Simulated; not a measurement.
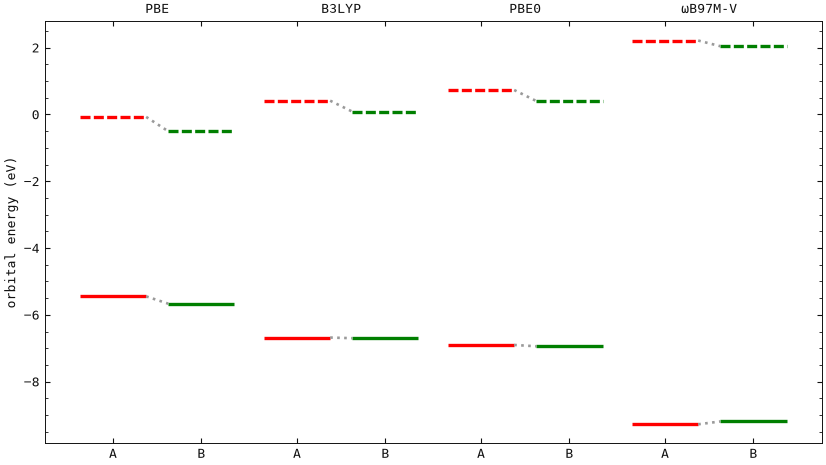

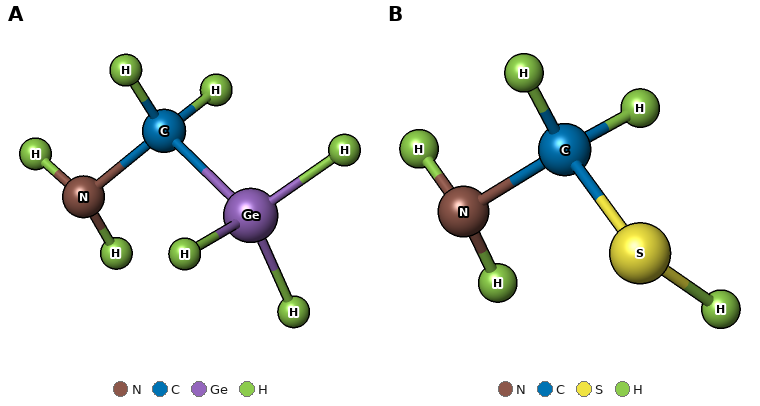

One change: A, CH₇GeN (SMILES N[CH2][GeH3]), becomes B, CH₅NS (SMILES NCS). GeH₃ on C is replaced by SH. HOMO (solid) and LUMO (dashed) computed in def2-TZVPP at PBE0-D4/def2-TZVP geometries, both minima by their frequencies, gas phase. Empty levels above zero depend strongly on the basis.

### What does the change do to HOMO and LUMO?

PBE: the HOMO falls by 0.22 eV, the LUMO falls by 0.43 eV, and the separation goes from 5.37 to 5.16 eV. B3LYP: the HOMO falls by 0.02 eV, the LUMO falls by 0.33 eV, and the separation goes from 7.09 to 6.78 eV. PBE0: the HOMO falls by 0.04 eV, the LUMO falls by 0.33 eV, and the separation goes from 7.63 to 7.34 eV. ωB97M-V: the HOMO rises by 0.08 eV, the LUMO falls by 0.17 eV, and the separation goes from 11.49 to 11.24 eV.

### Do the functionals agree on the effect?

Not on every direction; the HOMO shift lies between −0.22 and 0.08 eV and the LUMO shift between −0.43 and −0.17 eV, while the separations themselves differ by up to 6.1 eV between functionals.
